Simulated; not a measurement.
**CH$_{7}$BrSi$_{2}$: density, localisation and related maps**

```yaml
atoms:
  - { symbol: Si, position_ang: [0.0784, -0.1258, -0.7933] }
  - { symbol: Br, position_ang: [1.6496, -1.5997, -1.4353] }
  - { symbol: C, position_ang: [0.9128, 1.4719, -0.2829] }
  - { symbol: H, position_ang: [1.5085, 1.8804, -1.1130] }
  - { symbol: H, position_ang: [-0.8087, 0.0994, -1.9741] }
  - { symbol: Si, position_ang: [-1.0842, -1.1481, 0.9652] }
  - { symbol: H, position_ang: [0.1526, 2.2175, 0.0013] }
  - { symbol: H, position_ang: [1.5798, 1.3066, 0.5761] }
  - { symbol: H, position_ang: [-0.1273, -1.4256, 2.0800] }
  - { symbol: H, position_ang: [-1.6949, -2.4304, 0.5031] }
  - { symbol: H, position_ang: [-2.1667, -0.2463, 1.4727] }
```

These are results of RKS PBE0-D4/def2-SVP, not measurements.

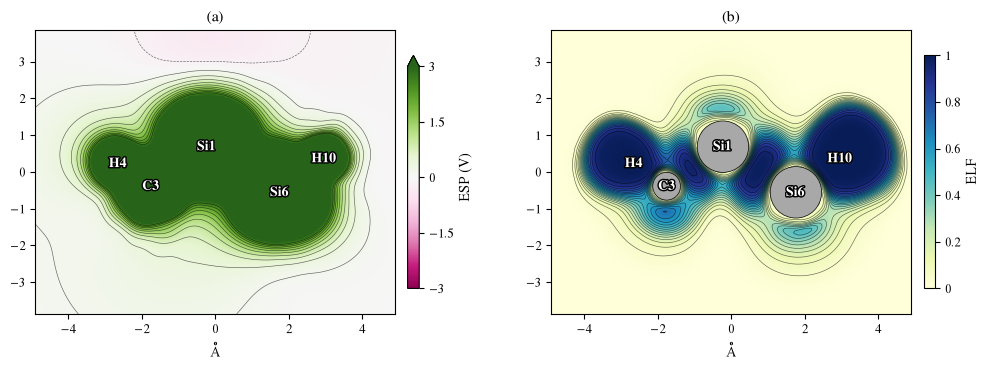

Figure 1. (a) electrostatic potential; (b) electron localisation function on the plane of atoms C3, Si1 and Si6. Grey discs cover the atomic cores in the ELF map.

**Describe what can be read from this map.**

The section cuts through Si, C and H sites. C–Si (1.87 Å): the ELF peaks at about 0.95 between the atoms, as expected for localised, covalent bonding. Si–Si (2.34 Å): the ELF peaks at about 1 between the atoms (localised, covalent bonding). C–H (1.10 Å): the ELF climbs to about 1 towards the hydrogen, as it does in any bond to H; an ordinary covalent bond to hydrogen. Si–H (1.49 Å): the ELF climbs to about 1 towards the hydrogen. In this plane, outside the dense part of the molecule, the potential is most negative (−0.3 V) near Br2, which lies off the plane.

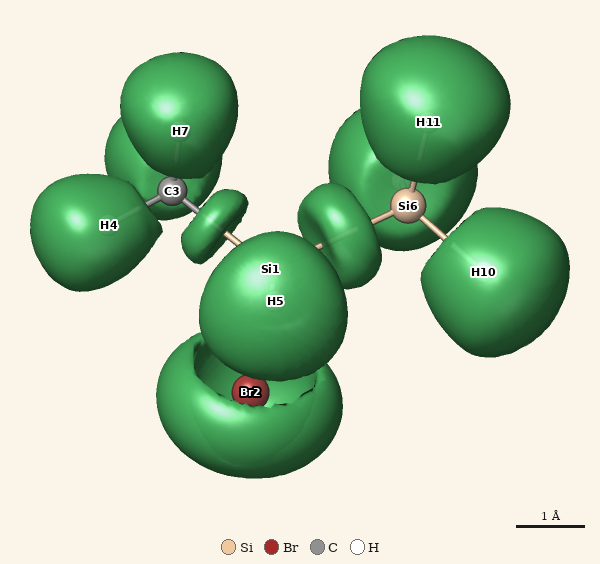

Figure 2. Isosurface of the electron localisation function at 0.8 (green), seen across its widest extent. Only the valence region is drawn (cores and ρ < 0.01 e/Å³ removed).

**What do the ELF domains correspond to?**

The surface consists of one region between bonded Br–Si atoms (shared pairs), one region between bonded C–Si atoms (shared pairs), one region between bonded Si–Si atoms (shared pairs), seven regions around hydrogen nuclei and one ring or bowl of non-bonding electrons around Br. Profiles from the grid: Si–Br (2.25 Å): the ELF peaks at about 0.85 between the atoms (a shared but strongly polarised pair).

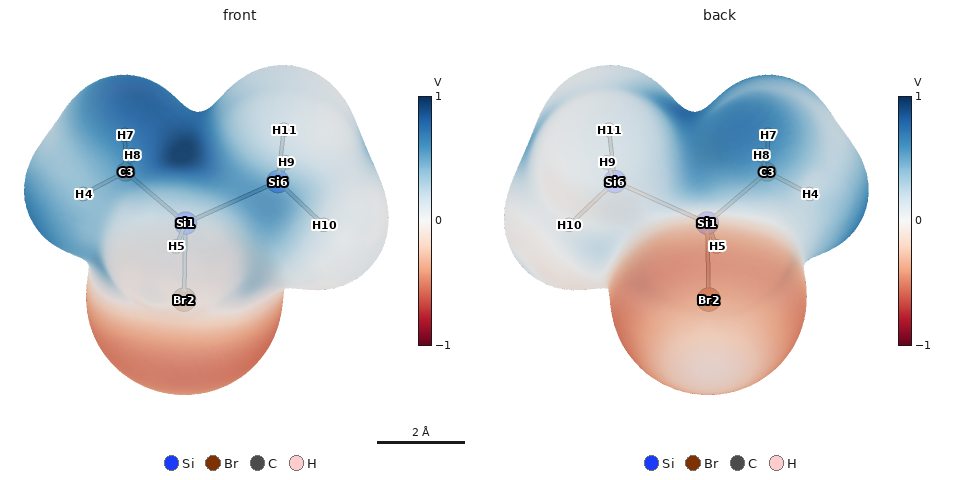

Figure 3. The molecular electrostatic potential painted on the density surface at 0.001 e/bohr³, seen from the front and from behind; the colour scale runs from red (negative) to blue (positive).

**Describe the electrostatic potential map.**

The most negative region (about −0.6 V) lies over Br2, the most positive (about +0.9 V) over Si1.

The PBE0-D4/def2-SVP relaxation behind this (11 atoms in its input) took 33 s (wall time) on 2 threads of AMD EPYC 7B13 (Zen 3), with a peak memory of 0.32 GiB. Command: `dft run input.yaml --threads 2 --pin off --max-ram 3072MiB --backend cpu --events-out ev --progress --plain --runs-dir out`. The host was shared with other jobs. The program was a development build.
